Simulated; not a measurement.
# Pd2F3: a trial structure relaxed, part 3 of 3

Aim: relax Pd2F3 from this start, Ga3Ni2 type (P-3m1, No. 164), and see where it ends.

DFT PBE, scalar-relativistic, plane waves, PAW.

**4. The relaxation**

Contents of input.yaml:

```yaml
crystal:
  lattice:
    - [3.5885321399, 0.0, 0.0]
    - [-1.7942660699, 3.1077599954, 0.0]
    - [0.0, 0.0, 6.6441205404]
  atoms:
    - { symbol: Pd, position: [0.3333333333, 0.6666666667, 0.19889027], spin: 1.19 }
    - { symbol: Pd, position: [0.6666666667, 0.3333333333, 0.80110973], spin: 1.19 }
    - { symbol: F, position: [0.0, 0.0, 0.0], spin: 0.21 }
    - { symbol: F, position: [0.3333333333, 0.6666666667, 0.6771489583], spin: 0.21 }
    - { symbol: F, position: [0.6666666667, 0.3333333333, 0.3228510417], spin: 0.21 }
basis:
  ecutwfc: 420
kpoints:
  mp_grid: { grid: [12, 12, 6] }
hamiltonian:
  xc: pbe
scf:
  occupations: { method: gaussian, width: 0.1 }
output:
  forces: true
  stress: true
  eigenvalues: true
  populations: true
magnetization:
  spin_polarized: true
relax:
  adjacent_minimum: "off"
  f_tol: 0.01
  max_steps: 80
  cell: { stress_tol: 0.05 }
```

Launch:

```sh
$ dft run input.yaml --threads 1 --pin off --max-ram 2560MiB --backend cpu --events-out ev --progress --plain --runs-dir out
```

The log of the run:

```text
Warning: RAYON_NUM_THREADS=1 ignored (pool sized by the plan → 1); use --threads N
Engine: dft, aarch64-unknown-linux-gnu
Pseudopotentials: kind: paw
Pseudopotential: Pd, paw, valence charge 18, recommended cutoff 420 eV (normal), Pd.paw
Pseudopotential: F, paw, valence charge 7, recommended cutoff 420 eV (normal), F.paw
Functional definition: PBE
  parameter kappa = 0.804
  parameter beta = 0.06672455060314922
  exchange = pbe_x(kappa = kappa, mu = beta*pi^2/3)
  correlation = pbe_c(beta = beta)
Crystal: 5 atoms, lattice volume = 74.097 Å³
Basis set: ecut = 420 eV, 1433 PW (Γ), exchange–correlation on 48×48×90 points (8 copies of the dense FFT grid, shifted against one another)
Bands: 37, of which v1, the nominal top of the filled ones, is band 29 counted from 1 (28 counted from 0)
Symmetry: 12 space group operations
Space group: P-3m1 (ITA 164), of the structure as read, at distance tolerance 4.2e-5 Å
Magnetic group: BNS 164.85 (UNI 1315), of the structure as read, at distance tolerance 4.2e-5 Å
k-points: 100 of 864
Non-local potential: Pd, projectors of the file, l = 0: 2, l = 1: 2, l = 2: 2, l = 3: 1
Non-local potential: F, projectors of the file, l = 0: 2, l = 1: 2, l = 2: 1
PAW form: soft (Blöchl's): semilocal exchange-correlation on the pseudo side does not see the compensation charge
PAW one-centre angular grid: Pd, 590 points (default); XC on 64 Gauss nodes
PAW one-centre angular grid: F, 110 points (default); XC on 64 Gauss nodes
Initial density: superposition of atomic densities (chi_scale 0.1, normalization cell, long waves kept (reshape's long-wave potential 0.57 eV rms))
Starting moments: Σ|m| = 3.01 μB on 5 of 5 sites
Initial wavefunctions: pseudopotential atomic-orbital guess
Functional: x = pbe(κ = 0.804, μ = 0.2195149727645171), c = pbe(β = 0.06672455060314922)
SCF iter   1: F=—  HF=-16369.861492 eV  |F-HF|=—  |Δ(HF+E_count)|=         —  Δρ=1.28e-1 (↑7.66e-2 ↓1.28e-1)  dr2=2.74e1  dr2_m=9.64e-1  M=1.779 μB ∫|m|=1.800 μB  β_m=0.30  ethr=3.10e-3  ⟨swp⟩=6.2  Hψ=29305  notcnv=0  defer=4
preconditioner: auto → Kerker (q_TF=auto, 2.612 Å⁻¹)  [metal: Δε(μ)=0.004 eV  Ē_g=13.040 eV  σ=0.100 eV  W_gap=0.02  n_scr=22 (ndim 8)  ℏωp=27.6 eV  f_vac=0.135  D(μ)=5.37/eV (n_scr^D=54)]
spin=Collinear: Kerker preconditioning applied to the charge; magnetization (m = ρ↑ − ρ↓) channel mixes plain (no charge-response kernel on spin).
SCF iter   2: F=—  HF=-16365.756556 eV  |F-HF|=—  |Δ(HF+E_count)|=    4.10e0  Δρ=4.03e-2 (↑1.60e-2 ↓4.03e-2)  dr2=1.27e0  dr2_m=2.25e-1  M=2.180 μB ∫|m|=2.206 μB  β_m=0.30  ethr=3.10e-3  ⟨swp⟩=3.0  Hψ=15225  notcnv=0  defer=467
SCF iter   3: F=—  HF=-16365.774385 eV  |F-HF|=—  |Δ(HF+E_count)|=   1.78e-2  Δρ=2.89e-2 (↑8.61e-3 ↓2.89e-2)  dr2=4.37e-1  dr2_m=1.55e-1  M=2.439 μB ∫|m|=2.465 μB  β_m=0.30  ethr=2.23e-3  ⟨swp⟩=2.0  Hψ=10065  notcnv=0  defer=466
SCF iter   4: F=—  HF=-16365.878963 eV  |F-HF|=—  |Δ(HF+E_count)|=   1.05e-1  Δρ=2.08e-2 (↑9.32e-3 ↓2.08e-2)  dr2=2.15e-1  dr2_m=1.32e-1  M=2.648 μB ∫|m|=2.674 μB  β_m=0.30  ethr=7.67e-4  ⟨swp⟩=2.0  Hψ=7950  notcnv=0  defer=467
SCF iter   5: F=—  HF=-16365.913598 eV  |F-HF|=—  |Δ(HF+E_count)|=   3.46e-2  Δρ=1.43e-2 (↑1.43e-2 ↓1.29e-2)  dr2=5.72e-2  dr2_m=1.18e-1  M=2.813 μB ∫|m|=2.839 μB  β_m=0.30  ethr=3.77e-4  ⟨swp⟩=3.0  Hψ=12520  notcnv=0  defer=467
SCF iter   6: F=—  HF=-16365.947167 eV  |F-HF|=—  |Δ(HF+E_count)|=   3.36e-2  Δρ=1.29e-2 (↑1.29e-2 ↓1.11e-2)  dr2=1.89e-2  dr2_m=9.63e-2  M=2.934 μB ∫|m|=2.961 μB  β_m=0.30  ethr=1.00e-4  ⟨swp⟩=1.2  Hψ=9590  notcnv=0  defer=465
SCF iter   7: F=—  HF=-16365.973986 eV  |F-HF|=—  |Δ(HF+E_count)|=   2.68e-2  Δρ=1.07e-2 (↑1.07e-2 ↓8.88e-3)  dr2=8.20e-3  dr2_m=6.40e-2  M=2.985 μB ∫|m|=3.014 μB  β_m=0.30  ethr=3.32e-5  ⟨swp⟩=2.0  Hψ=11148  notcnv=0  defer=465
SCF iter   8: F=—  HF=-16365.991807 eV  |F-HF|=—  |Δ(HF+E_count)|=   1.78e-2  Δρ=7.36e-3 (↑7.30e-3 ↓7.36e-3)  dr2=1.78e-3  dr2_m=3.60e-2  M=2.997 μB ∫|m|=3.029 μB  β_m=0.30  ethr=1.44e-5  ⟨swp⟩=2.2  Hψ=11688  notcnv=0  defer=465
SCF iter   9: F=—  HF=-16366.002450 eV  |F-HF|=—  |Δ(HF+E_count)|=   1.06e-2  Δρ=5.74e-3 (↑5.26e-3 ↓5.74e-3)  dr2=6.47e-4  dr2_m=2.04e-2  M=3.000 μB ∫|m|=3.035 μB  β_m=0.30  ethr=3.13e-6  ⟨swp⟩=2.5  Hψ=12959  notcnv=0  defer=465
SCF iter  10: F=—  HF=-16366.008501 eV  |F-HF|=—  |Δ(HF+E_count)|=   6.05e-3  Δρ=4.31e-3 (↑3.77e-3 ↓4.31e-3)  dr2=3.68e-4  dr2_m=1.10e-2  M=3.000 μB ∫|m|=3.037 μB  β_m=0.30  ethr=1.13e-6  ⟨swp⟩=2.0  Hψ=12420  notcnv=0  defer=465
Mixer restart at iter 10: flushing history
spin-set hold released at iteration 10 (site moments contracting): the magnetisation degrees of freedom join the quasi-Newton model from the next iteration; the mixer history was flushed
SCF iter  11: F=—  HF=-16366.011798 eV  |F-HF|=—  |Δ(HF+E_count)|=   3.30e-3  Δρ=3.24e-3 (↑2.71e-3 ↓3.24e-3)  dr2=3.18e-4  dr2_m=5.97e-3  M=3.000 μB ∫|m|=3.039 μB  β_m=0.65  ethr=6.46e-7  ⟨swp⟩=2.1  Hψ=12657  notcnv=0  defer=465
SCF iter  12: F=—  HF=-16366.015874 eV  |F-HF|=—  |Δ(HF+E_count)|=   4.08e-3  Δρ=2.25e-4 (↑2.25e-4 ↓2.12e-4)  dr2=7.07e-5  dr2_m=6.47e-6  M=3.000 μB ∫|m|=3.043 μB  β_m=0.75  ethr=5.58e-7  ⟨swp⟩=2.0  Hψ=12732  notcnv=0  defer=465
SCF iter  13: F=—  HF=-16366.015913 eV  |F-HF|=—  |Δ(HF+E_count)|=   3.93e-5  Δρ=1.32e-4 (↑8.73e-5 ↓1.32e-4)  dr2=3.85e-5  dr2_m=9.52e-7  M=3.000 μB ∫|m|=3.043 μB  β_m=0.75  ethr=1.24e-7  ⟨swp⟩=2.0  Hψ=10938  notcnv=0  defer=470
SCF iter  14: F=—  HF=-16366.015927 eV  |F-HF|=—  |Δ(HF+E_count)|=   1.39e-5  Δρ=5.20e-5 (↑3.49e-5 ↓5.20e-5)  dr2=5.83e-6  dr2_m=2.22e-7  M=3.000 μB ∫|m|=3.043 μB  β_m=0.88  ethr=6.76e-8  ⟨swp⟩=2.1  Hψ=10222  notcnv=0  defer=470
SCF iter  15: F=—  HF=-16366.015935 eV  |F-HF|=—  |Δ(HF+E_count)|=   7.57e-6  Δρ=1.83e-5 (↑1.41e-5 ↓1.83e-5)  dr2=1.43e-6  dr2_m=2.84e-8  M=3.000 μB ∫|m|=3.043 μB  β_m=0.94  ethr=1.02e-8  ⟨swp⟩=2.0  Hψ=9523  notcnv=0  defer=472
SCF iter  16: F=—  HF=-16366.015937 eV  |F-HF|=—  |Δ(HF+E_count)|=   2.28e-6  Δρ=1.02e-5 (↑7.68e-6 ↓1.02e-5)  dr2=3.66e-7  dr2_m=3.36e-9  M=3.000 μB ∫|m|=3.043 μB  β_m=0.97  ethr=2.50e-9  ⟨swp⟩=2.0  Hψ=9787  notcnv=0  defer=472
SCF iter  17: F=—  HF=-16366.015937 eV  |F-HF|=—  |Δ(HF+E_count)|=   1.57e-7  Δρ=1.23e-5 (↑8.77e-6 ↓1.23e-5)  dr2=4.31e-7  dr2_m=3.07e-9  M=3.000 μB ∫|m|=3.043 μB  β_m=0.79  ethr=6.42e-10  ⟨swp⟩=2.0  Hψ=10772  notcnv=0  defer=472
iter 18 did not close the SCF: its close was put off until two iterations running show no level that it waits for move by more than its bar (scf_convergence_deferred on its scf_iter line)
SCF iter  18: F=-16366.015937 eV  HF=-16366.015937 eV  |F-HF|=1.88e-8  |Δ(HF+E_count)|=   4.66e-8  Δρ=2.21e-6 (↑2.07e-6 ↓2.21e-6)  dr2=3.44e-8  dr2_m=6.51e-10  M=3.000 μB ∫|m|=3.043 μB  β_m=0.90  ethr=1.75e-10  ⟨swp⟩=8.5  Hψ=32103  notcnv=0
iter 19 did not close the SCF: its close was put off until two iterations running show no level that it waits for move by more than its bar (scf_convergence_deferred on its scf_iter line)
SCF iter  19: F=-16366.015937 eV  HF=-16366.015937 eV  |F-HF|=1.04e-10  |Δ(HF+E_count)|=   3.05e-9  Δρ=6.39e-7 (↑6.39e-7 ↓5.54e-7)  dr2=1.65e-9  dr2_m=2.21e-11  M=3.000 μB ∫|m|=3.043 μB  β_m=0.95  ethr=6.04e-11  ⟨swp⟩=2.0  Hψ=20893  notcnv=0
SCF iter  20: F=-16366.015937 eV  HF=-16366.015937 eV  |F-HF|=5.09e-11  |Δ(HF+E_count)|=  7.51e-10  Δρ=2.67e-7 (↑2.67e-7 ↓2.57e-7)  dr2=1.82e-10  dr2_m=5.78e-12  M=3.000 μB ∫|m|=3.043 μB  ethr=2.89e-12  ⟨swp⟩=1.0  Hψ=18567  notcnv=0
SCF 1 converged in 20 iterations: F = -16366.015937 eV  dr2 = 1.82e-10
relax step   1: F+E_penalty+E_count = -16366.01593691 eV  Δ(F+E_penalty+E_count) = +0.000e0 eV  max|allowed force component| = 4.197e-3 eV/Å  Δτ_max = 0.0000 Å  P = +0.069 GPa  Ω = 74.097 Å³  (20 SCF iters, dr2 threshold 1.00e-7 eV, accepted)
[... from here on, the SCF cycles and remarks between the steps are left out ...]
relax step   2: F+E_penalty+E_count = -16366.01536348 eV  Δ(F+E_penalty+E_count) = +5.734e-4 eV  max|allowed force component| = 2.707e-3 eV/Å  Δτ_max = 0.0055 Å  P = -0.019 GPa  Ω = 74.405 Å³  energy of the carried Pulay correction = -1.096e-3 eV  (6 SCF iters, dr2 threshold 1.91e-7 eV, accepted)
relax step   3: F+E_penalty+E_count = -16366.01506234 eV  Δ(F+E_penalty+E_count) = +3.011e-4 eV  max|allowed force component| = 4.151e-3 eV/Å  Δτ_max = 0.0027 Å  P = +0.020 GPa  Ω = 74.535 Å³  energy of the carried Pulay correction = -1.632e-3 eV  (8 SCF iters, dr2 threshold 4.03e-8 eV, accepted)
relax step   4: F+E_penalty+E_count = -16366.01718445 eV  Δ(F+E_penalty+E_count) = -2.122e-3 eV  max|allowed force component| = 4.035e-3 eV/Å  Δτ_max = 0.0000 Å  P = +0.070 GPa  Ω = 74.535 Å³  stress off target by 1.26e-1 GPa  SCF on the basis re-selected at this cell (its energy is not comparable with the rows above)  (10 SCF iters)
relax step   5: F+E_penalty+E_count = -16366.01579663 eV  Δ(F+E_penalty+E_count) = +1.388e-3 eV  max|allowed force component| = 1.276e-2 eV/Å  Δτ_max = 0.0148 Å  P = +0.047 GPa  Ω = 74.976 Å³  energy of the carried Pulay correction = -1.536e-3 eV  (8 SCF iters, dr2 threshold 3.95e-8 eV, accepted)
relax step   6: F+E_penalty+E_count = -16366.01582348 eV  Δ(F+E_penalty+E_count) = -2.685e-5 eV  max|allowed force component| = 8.168e-3 eV/Å  Δτ_max = 0.0061 Å  P = -0.085 GPa  Ω = 74.976 Å³  energy of the carried Pulay correction = -1.532e-3 eV  (9 SCF iters, dr2 threshold 1.02e-8 eV, accepted)
relax step   7: F+E_penalty+E_count = -16366.01609594 eV  Δ(F+E_penalty+E_count) = -2.725e-4 eV  max|allowed force component| = 1.882e-3 eV/Å  Δτ_max = 0.0008 Å  P = +0.007 GPa  Ω = 74.901 Å³  energy of the carried Pulay correction = -1.283e-3 eV  (6 SCF iters, dr2 threshold 2.20e-8 eV, accepted)
relax step   8: F+E_penalty+E_count = -16366.01744482 eV  Δ(F+E_penalty+E_count) = -1.349e-3 eV  max|allowed force component| = 1.842e-3 eV/Å  Δτ_max = 0.0000 Å  P = +0.041 GPa  Ω = 74.901 Å³  stress off target by 7.23e-2 GPa  SCF on the basis re-selected at this cell (its energy is not comparable with the rows above)  (8 SCF iters)
relax step   9: F+E_penalty+E_count = -16366.01693390 eV  Δ(F+E_penalty+E_count) = +5.109e-4 eV  max|allowed force component| = 3.878e-4 eV/Å  Δτ_max = 0.0028 Å  P = +0.009 GPa  Ω = 75.059 Å³  energy of the carried Pulay correction = -5.577e-4 eV  (8 SCF iters, dr2 threshold 1.31e-8 eV, accepted)
relax step  10: F+E_penalty+E_count = -16366.01747510 eV  Δ(F+E_penalty+E_count) = -5.412e-4 eV  max|allowed force component| = 3.958e-4 eV/Å  Δτ_max = 0.0000 Å  P = +0.016 GPa  Ω = 75.059 Å³  stress off target by 3.38e-2 GPa  SCF on the basis re-selected at this cell (its energy is not comparable with the rows above)  (7 SCF iters)
basis re-selected at this cell: Δ(F+E_penalty+E_count) = -5.412e-4 eV, ΔP = +0.007 GPa vs the last step (what re-selecting the basis moved, of the pressure what is left beyond the Pulay correction that the steps carried, after the strain that the cell walked since its last selection, with what the two solves' SCF thresholds leave and, on support functions, any second-order correction that the steps lacked; it is no measure of the basis error at this ecutwfc). This SCF's stress stands 3.38e-2 GPa from its target on what of the cell is left free (relax.cell.stress_tol is 5.00e-2 GPa) and its largest allowed force component is 3.96e-4 eV/Å (relax.f_tol is 1.00e-2 eV/Å): within both
SCF converged after 7 iterations
Magnetization: 3.0000 μB (30.0000 up, 27.0000 down)
Absolute magnetization: 3.0420 μB (∫|ρ↑−ρ↓|, with the PAW one-centre terms)
Spin contamination: 0.0035 ħ² per cell (⟨S²⟩ above its minimum at these occupations)
Per-site moments (μB) at R_I (Å): [(1.0784520529351598, 0.9185436716984002), (1.0784520529351596, 0.9185436716984007), (0.1766931939735043, 1.0146491165611042), (0.20589032927713288, 0.9185436716984007), (0.20589032927713255, 0.9185436716984002)]
Free energy (F): -16366.017475 eV
Harris-Foulkes:  -16366.017475 eV  (|F-HF|=2.00e-11)
Internal energy: -16366.002115 eV  (E = F + TS)
E sigma→0 (E₀):  -16366.009795 eV
Entropy (-TS):   -0.015360 eV (-3.072 meV/atom)
Fermi energy:    7.894578 eV
--- Per-component energies (eV) ---
  E_band       = -728.743338
  E_kinetic    = 1634.560745
  E_local      = -7169.797213  (includes V_loc(G=0)·N_el)
  E_nonlocal   = 664.636158
  E_hartree    = 2859.281922
  E_xc         = -568.236900
  E_vxc        = -718.369088  (∫ρ·V_xc dr)
  E_paw        = -8103.935012  (= ΣΔE_a)
  E_vpaw       = -858.344746  (= ΣTr[D̂ρ^β])
  E_aug_tail   = 0.006621  (compensation charges beyond the density's cutoff)
  E_ewald      = -5682.518436
  E_smearing   = -0.015360  (= −TS)
  E_closure    = -0.000000  (closes the sum)
  Σ components = -16366.017475   (vs F -16366.017475, Δ=0.00e0)
--- Forces (eV/Å), atoms counted from 1 ---
  atom   1  Pd     0.00000000    -0.00000000    -0.00039578
  atom   2  Pd    -0.00000000     0.00000000     0.00039578
  atom   3  F     -0.00000000     0.00000000     0.00000000
  atom   4  F     -0.00000000    -0.00000000    -0.00010134
  atom   5  F     -0.00000000     0.00000000     0.00010134
  max |Σ_I F_I| component: 1.62e-17 eV/Å
--- Stress (GPa, compression-positive) ---
        0.007432       0.000000       0.000000
        0.000000       0.007432       0.000000
        0.000000       0.000000       0.033795
  P = ⅓ Tr σ = 0.0162 GPa (0.162 kbar)
--- Band table (eV; the first three rows and the last of 200) ---
  k-point 0 ↑: bands = ["-76.3238", "-76.3226", "-42.1976", "-42.1976", "-42.1944", "-42.1944", "-41.8804", "-41.8631", "-15.6117", "-15.1217", "-15.1157", "1.7690", "1.7690", "1.9519", "2.2837", "2.2837", "2.7867", "3.4250", "3.4250", "4.0919", "5.7514", "5.7514", "6.2737", "6.2737", "6.3395", "6.7725", "7.0550", "7.0550", "7.5767", "7.5767", "8.5965", "12.4720", "13.1416", "20.7610", "20.7610", "21.1861", "21.5168"]
[... 3 lines left out ...]
--- Relaxed structure (7 steps of the walk, 7 accepted, 3 SCFs on fresh bases) ---
  F+E_penalty+E_count = -16366.01747510 eV   max|allowed force component| = 3.958e-4 eV/Å   (the final SCF, on the basis selected at the relaxed cell)
  cell:  # Å, volume = 75.0587 Å³
    - [3.5746790604314884, -2.8756018547806847e-11, 1.1276547928372069e-18]
    - [-1.7873395301908408, 3.095762876724336, 1.1276547928686224e-18]
    - [2.087838168824107e-18, 3.6162417863848936e-18, 6.78260278302818]
  atoms:
    - { symbol: Pd, position: [0.3333333333333333, 0.6666666666666665, 0.1973084800909689] }
    - { symbol: Pd, position: [0.6666666666666666, 0.33333333333333326, 0.8026915199090313] }
    - { symbol: F, position: [5.665416831383826e-34, 1.4602068493979906e-34, -2.6109151172509764e-20] }
    - { symbol: F, position: [0.3333333333333333, 0.6666666666666665, 0.6794194419989884] }
    - { symbol: F, position: [0.6666666666666666, 0.33333333333333326, 0.32058055800101165] }
--- Löwdin populations: 5 sites ---
  site symbol       q [e]    m [muB]
     0     Pd     16.7608     1.1650
     1     Pd     16.7608     1.1650
     2      F      7.7142     0.1803
     3      F      7.6711     0.2318
     4      F      7.6711     0.2318
  spilling = 0.007404 (of n_electrons = 57.000000)
```

It took 6.2 min on 1 thread of Arm Neoverse V1, shared host; peak memory 0.61 GiB.

The steps of the relaxation:

```csv
step,E - E(step 1) (eV/cell),largest force component (eV/Å),pressure (GPa),volume (Å³)
1,0.0000,0.0042,0.07,74.10
2,0.0006,0.0027,-0.02,74.40
3,0.0009,0.0042,0.02,74.54
4,-0.0012,0.0040,0.07,74.54
5,0.0001,0.0128,0.05,74.98
6,0.0001,0.0082,-0.08,74.98
7,-0.0002,0.0019,0.01,74.90
8,-0.0015,0.0018,0.04,74.90
9,-0.0010,0.0004,0.01,75.06
10,-0.0015,0.0004,0.02,75.06
```

Step 1 is the start. Steps 4, 8, 10 each repeat the geometry before them on a plane-wave basis chosen anew, so the energy can jump there without any move. The walk judges its steps with a correction for the finite basis (Pulay term) that this column leaves out, so accepted steps can climb here and lower ones be refused.

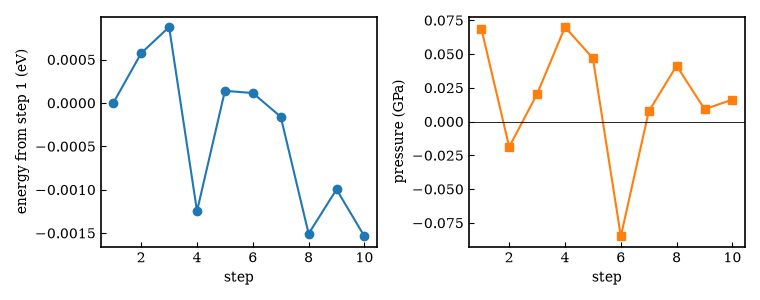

Energy and pressure along the relaxation.

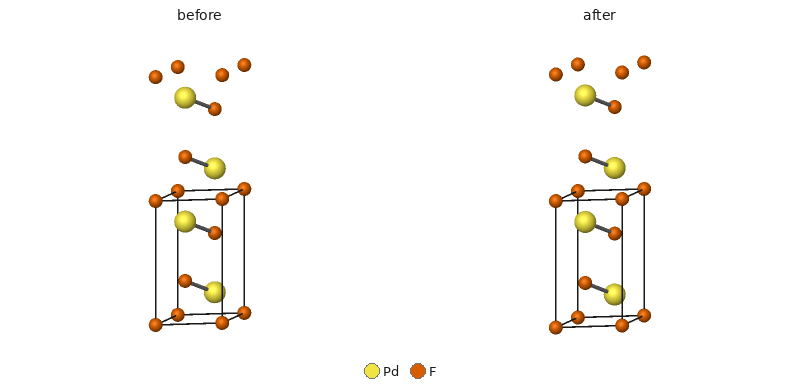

Before and after, at one scale.

|  | before | after | change |
| --- | --- | --- | --- |
| a (Å) | 3.589 | 3.575 | -0.4 % |
| b (Å) | 3.589 | 3.575 | -0.4 % |
| c (Å) | 6.644 | 6.783 | +2.1 % |
| volume (Å³/atom) | 14.82 | 15.01 | +1.3 % |
| shortest distance (Å) | 2.230 | 2.227 | -0.1 % |
| space group (0.01 Å) | P-3m1 | P-3m1 | same |

The run keeps the 12 symmetry operations of the start, so it could not have lowered the symmetry.

By site:

| atom | moment in the atom's sphere (μB) | Löwdin electrons |
| --- | --- | --- |
| Pd1 | 1.08 | 16.76 |
| Pd2 | 1.08 | 16.76 |
| F3 | 0.18 | 7.71 |
| F4 | 0.21 | 7.67 |
| F5 | 0.21 | 7.67 |

The Löwdin counts miss 0.42 of the 57 electrons, which the atomic orbitals do not span, so they are no charges.

**5. Results**

What follows sums up all 3 parts. Changes of volume or cell count from the first structure of part 1.

Formation energies count from the elements, computed with the same settings in runs not shown here.

| quantity | value |
| --- | --- |
| cell | a = 3.575 Å, b = 3.575 Å, c = 6.783 Å, α = 90.00°, β = 90.00°, γ = 120.00° |
| space group | P-3m1 (No. 164) |
| volume | 15.01 Å³/atom |
| gap on the mesh | none (metal) |
| formation energy from the elements | -0.705 eV/atom |
| largest moment | 1.08 μB |

The space group stayed P-3m1, and from the first guess the volume went from 11.59 to 15.01 Å³/atom. With -0.71 eV/atom it lies under the elements, which doesn't yet make it stable against other compounds of them. An odd count of electrons in a cell without spin polarisation forces a partly filled band, so those cells are metals by count; spin or a larger cell could change that.
